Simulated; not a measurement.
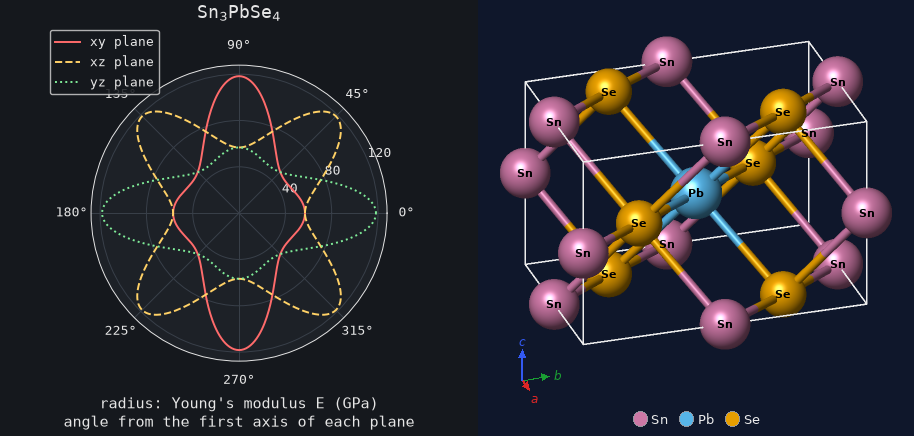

Plotted: Young's modulus as a function of direction in the xy, xz and yz planes for Sn₃PbSe₄, space group Cmmm (No. 65) (cell built by us, not taken from a database). The cell is drawn beside the plot.

The given structure:
```yaml
crystal:
  lattice:
    - [4.31515, -6.10177, 0.00000]
    - [4.31515, 6.10177, 0.00000]
    - [0.00000, 0.00000, 4.31382]
  atoms:
    - { symbol: Sn, position: [0.00000, 0.50000, 0.00000] }
    - { symbol: Sn, position: [0.00000, 0.00000, 0.50000] }
    - { symbol: Sn, position: [0.50000, 0.00000, 0.00000] }
    - { symbol: Pb, position: [0.50000, 0.50000, 0.50000] }
    - { symbol: Se, position: [0.75533, 0.75533, 0.00000] }
    - { symbol: Se, position: [0.75262, 0.24738, 0.50000] }
    - { symbol: Se, position: [0.24467, 0.24467, 0.00000] }
    - { symbol: Se, position: [0.24738, 0.75262, 0.50000] }
```

Computed with an electronic-structure code: elastic stress-strain coefficients at zero temperature from small strains of the given cell, Voigt order xx yy zz yz xz xy, Cartesian axes of the cell vectors; plane waves with PAW datasets, Γ-centred k mesh. Level: PBE, no spin polarisation.

wave cutoff 420 eV; k mesh 6×6×8; occupations Gaussian; smearing width 0.01 eV; ions relaxed; strain amplitude 0.002.

### How anisotropic is Young's modulus?

Over all directions E runs from 48 to 118 GPa, a ratio of 2.5.

### What is E along the Cartesian axes and along their diagonal?

E is 57 GPa along x, 118 GPa along y and 57 GPa along z, and 60 GPa along the body diagonal x + y + z.

Caveats: a crossing between the sampled k points may be missed; cell is a saddle point at the zone centre.

Cost: the PBE elastic-constant run behind this (8 atoms in its input) took 18 min of wall time on 4 threads of Arm Neoverse V1, with a peak memory of 1.9 GiB. The command was `dft run input.yaml --threads 4 --pin off --max-ram 8192MiB --backend cpu --events-out ev --progress --plain --runs-dir out`. The host was shared with other jobs. The program was a development build.
